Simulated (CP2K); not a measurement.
# C2H6ClFGe (SMILES C[C](F)(Cl)[GeH3]): PM6

What is the vertical singlet–triplet gap of C2H6ClFGe at PM6? 

The results are computed with CP2K 2026.2.

3 further runs of the same task are left out: 1 that didn't finish, 2 set aside as unsound or not needed.

## (1) The molecule

The species is C2H6ClFGe (11 atoms), meant as a singlet with charge 0. SMILES: `C[C](F)(Cl)[GeH3]`. Geometry: a rough force-field guess.

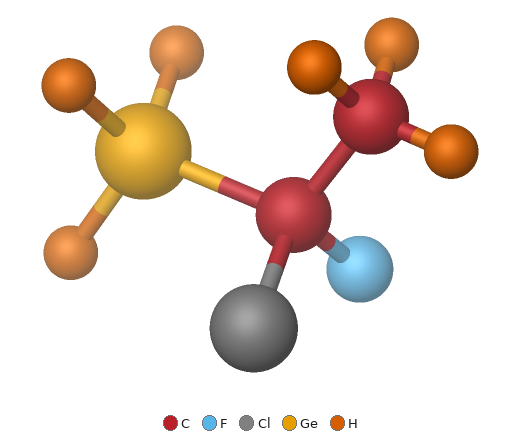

Viewed from a chosen angle; carbon red, fluorine blue, chlorine grey, germanium amber, hydrogen orange.

## (2) The energy at PM6

Contents of molecule.inp:

```
&FORCE_EVAL
  METHOD QUICKSTEP
  &DFT
    &QS
      METHOD PM6
      EPS_DEFAULT 1.0E-10
      &SE
        &COULOMB
          CUTOFF [angstrom] 50
          RC_RANGE [angstrom] 0
        &END COULOMB
        &EXCHANGE
          CUTOFF [angstrom] 50
          RC_RANGE [angstrom] 0
        &END EXCHANGE
      &END SE
    &END QS
    # no periodic images
    &POISSON
      PERIODIC NONE
      POISSON_SOLVER ANALYTIC
    &END POISSON
    &SCF
      SCF_GUESS ATOMIC
      EPS_SCF 1.0E-07
      MAX_SCF 40
      &OT
        MINIMIZER CG
        PRECONDITIONER FULL_ALL
      &END OT
      &OUTER_SCF
        EPS_SCF 1.0E-07
        MAX_SCF 5
      &END OUTER_SCF
    &END SCF
    &PRINT
      &MOMENTS
        PERIODIC F
        REFERENCE COM
        MAX_MOMENT 1
      &END MOMENTS
      &MO_CUBES
        NLUMO 1
        NHOMO -1
        WRITE_CUBE F
      &END MO_CUBES
      &HIRSHFELD OFF
      &END HIRSHFELD
    &END PRINT
  &END DFT
  # atoms, cell and kinds
  &SUBSYS
    &CELL
      ABC 13.9 13.9 13.6
      PERIODIC NONE
    &END CELL
    &COORD
      UNIT bohr
      C     -1.8182945    -1.4486640     1.3471858
      C      0.3271116    -1.2322904    -0.4758330
      F      2.2058773    -2.7353786     0.3964645
      Cl    -0.4346370    -2.2841120    -3.5379453
      Ge     1.5488195     2.2285540    -0.7696855
      H     -3.4829542    -0.1313360     0.6241765
      H     -1.2931396    -0.7018443     3.2437149
      H     -2.5142806    -3.3123120     1.4626480
      H     -0.5973424     3.9795742    -1.6809114
      H      2.3714173     3.1898577     1.9554886
      H      3.8110107     2.3402368    -2.5261859
    &END COORD
    &TOPOLOGY
      &CENTER_COORDINATES
      &END CENTER_COORDINATES
    &END TOPOLOGY
  &END SUBSYS
&END FORCE_EVAL

&GLOBAL
  PROJECT_NAME molecule
  RUN_TYPE ENERGY
  PRINT_LEVEL MEDIUM
&END GLOBAL
```

Launch:

```sh
$ OMP_NUM_THREADS=1 cp2k.psmp -i molecule.inp -o molecule.out
```

Output:

```text
CP2K| version string:                                       CP2K version 2026.2
[...]
 GLOBAL| Method name                                                        CP2K
[...]
 GLOBAL| Run type                                                         ENERGY
[...]
                             - Atoms:                                         11
[...]
                             - Spherical basis functions:                     31
[...]
 Number of electrons:                                                         32
[...]
     1 OT CG       0.15E+00    0.0     0.24456249       -36.4632593694 -3.65E+01
[...]
    10 OT CG       0.38E+00    0.0     0.00000006       -41.6096651546 -6.83E-12
  *** SCF run converged in    10 steps ***
  Core-core repulsion energy [eV]:                           2388.42734088329371
  Core Hamiltonian energy [eV]:                             -1826.82617206627742
  Two-electron integral energy [eV]:                        -3387.71547896350921
  Electronic energy [eV]:                                   -3520.68391154803157
  Total energy [eV]:                                        -1132.25657066473832
  Atomic reference energy [eV]:                              1129.95894782151868
  Heat of formation [kcal/mol]:                               -52.98444567367932
[...]
 SE_DIPOLE| Moment [Debye]          0.94224449      -2.28402299      -1.44114992
 SE_DIPOLE| Derivative [a.u.]       0.00000000       0.00000000       0.00000000
 *** WARNING in qs_scf_post_se.F:140 :: Printing of MO cube files not ***
 *** implemented for Semi-Empirical method.                           ***
 ENERGY| Total FORCE_EVAL ( QS ) energy [hartree]            -41.609665154605253
[...]
```

It took 2.7 s on 1 thread of AMD EPYC 7R43 (Zen 3), shared host; peak memory 0.18 GiB.

## (3) The triplet

Contents of qs.inp:

```
&GLOBAL
 PROJECT qs
 RUN_TYPE ENERGY
 PRINT_LEVEL MEDIUM
&END GLOBAL

&FORCE_EVAL
 METHOD Quickstep
 &DFT
  MULTIPLICITY 3
  UNRESTRICTED_KOHN_SHAM T
  # Quickstep
  &QS
   METHOD PM6
   EPS_DEFAULT 1.0E-10
   &SE
    &COULOMB
     CUTOFF [angstrom] 50
     RC_RANGE [angstrom] 0
    &END COULOMB
    &EXCHANGE
     CUTOFF [angstrom] 50
     RC_RANGE [angstrom] 0
    &END EXCHANGE
   &END SE
  &END QS
  # no periodic images
  &POISSON
   PERIODIC NONE
   POISSON_SOLVER ANALYTIC
  &END POISSON
  # SCF settings
  &SCF
   SCF_GUESS ATOMIC
   EPS_SCF 1.0E-07
   MAX_SCF 80
   ADDED_MOS 4
   &DIAGONALIZATION
    ALGORITHM STANDARD
   &END DIAGONALIZATION
   &MIXING
    METHOD DIRECT_P_MIXING
    ALPHA 0.4
   &END MIXING
  &END SCF
  # extra output
  &PRINT
   &MOMENTS
    PERIODIC F
    REFERENCE COM
    MAX_MOMENT 1
   &END MOMENTS
   &MO ON
    ENERGIES T
    OCCUPATION_NUMBERS T
    NDIGITS 6
    &EACH
     QS_SCF 0
    &END EACH
    ADD_LAST NUMERIC
   &END MO
   &HIRSHFELD OFF
   &END HIRSHFELD
  &END PRINT
 &END DFT
 # atoms, cell and kinds
 &SUBSYS
  &CELL
   ABC 13.9 13.9 13.6
   PERIODIC NONE
  &END CELL
  &COORD
   UNIT bohr
   C     -1.8182945    -1.4486640     1.3471858
   C      0.3271116    -1.2322904    -0.4758330
   F      2.2058773    -2.7353786     0.3964645
   Cl    -0.4346370    -2.2841120    -3.5379453
   Ge     1.5488195     2.2285540    -0.7696855
   H     -3.4829542    -0.1313360     0.6241765
   H     -1.2931396    -0.7018443     3.2437149
   H     -2.5142806    -3.3123120     1.4626480
   H     -0.5973424     3.9795742    -1.6809114
   H      2.3714173     3.1898577     1.9554886
   H      3.8110107     2.3402368    -2.5261859
  &END COORD
  &TOPOLOGY
   &CENTER_COORDINATES
   &END CENTER_COORDINATES
  &END TOPOLOGY
 &END SUBSYS
&END FORCE_EVAL
```

Launch:

```sh
$ OMP_NUM_THREADS=1 cp2k.psmp qs.inp > qs.out
```

Output:

```text
CP2K| version string:                                       CP2K version 2026.2
[...]
 GLOBAL| Method name                                                        CP2K
[...]
 GLOBAL| Run type                                                         ENERGY
[...]
                             - Atoms:                                         11
[...]
                             - Spherical basis functions:                     31
[...]
 Number of electrons:                                                         17
[...]
     1 P_Mix/Diag. 0.40E+00    0.0     0.40037896       -35.5677030396 -3.56E+01
[...]
    50 DIIS/Diag.  0.49E-07    0.0     0.00000010       -41.4814559877 -2.84E-14
  *** SCF run converged in    50 steps ***
  Core-core repulsion energy [eV]:                           2388.42734088329371
  Core Hamiltonian energy [eV]:                             -1818.64606922825510
  Two-electron integral energy [eV]:                        -3397.09818692811768
  Electronic energy [eV]:                                   -3517.19516269231417
  Total energy [eV]:                                        -1128.76782180902023
  Atomic reference energy [eV]:                              1129.95894782151868
  Heat of formation [kcal/mol]:                                27.46802056132676
[...]
 SE_DIPOLE| Moment [Debye]          1.23297230      -1.92406516       0.01513090
 SE_DIPOLE| Derivative [a.u.]       0.00000000       0.00000000       0.00000000
 ENERGY| Total FORCE_EVAL ( QS ) energy [hartree]            -41.481455987658471
[...]
```

Wall time 1.4 s (1 thread of AMD EPYC 7R43 (Zen 3), shared host); peak memory 0.18 GiB.

## (4) What came out

Level: PM6.

| quantity | value |
| --- | --- |
| singlet: total energy | -41.60967 Eh |
| singlet: dipole moment | 2.86 D |
| singlet: heat of formation | -53.0 kcal/mol |
| triplet: total energy | -41.48146 Eh |
| triplet: dipole moment | 2.29 D |
| triplet: HOMO energy (highest over α and β) | -7.34 eV |
| triplet: LUMO energy (lowest over α and β) | -3.45 eV |
| triplet: heat of formation | 27.5 kcal/mol |
| vertical energy of the triplet above the singlet | 3.489 eV |

At this shape the triplet lies 3.49 eV (337 kJ/mol) above the singlet.
